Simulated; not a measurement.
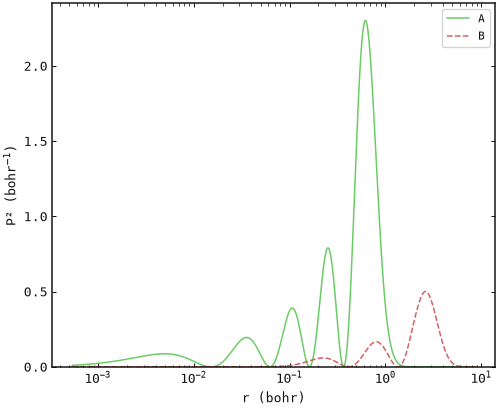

System: the neptunium ion Np⁷⁺, configuration [Xe] 4f14 5d10 5f1 6s2 6p4 6f1. Level of theory: scalar-relativistic Kohn-Sham, SCAN, spin-unpolarised, spherical densities, finite nucleus. Computed with the in-house radial solver.

The plot shows the radial probability densities P² of 6f and 5s.

**Which curve belongs to which orbital?**

A is 5s; B is 6f. 5s: outer maximum at 0.620 bohr, ⟨r⟩ = 0.652 bohr, 4 nodes, eigenvalue −428.4 eV; 6f: outer maximum at 2.63 bohr, ⟨r⟩ = 2.75 bohr, 2 nodes, eigenvalue −43.4 eV.

The run behind this took 0.2 s (wall time) on one thread (processor not recorded).
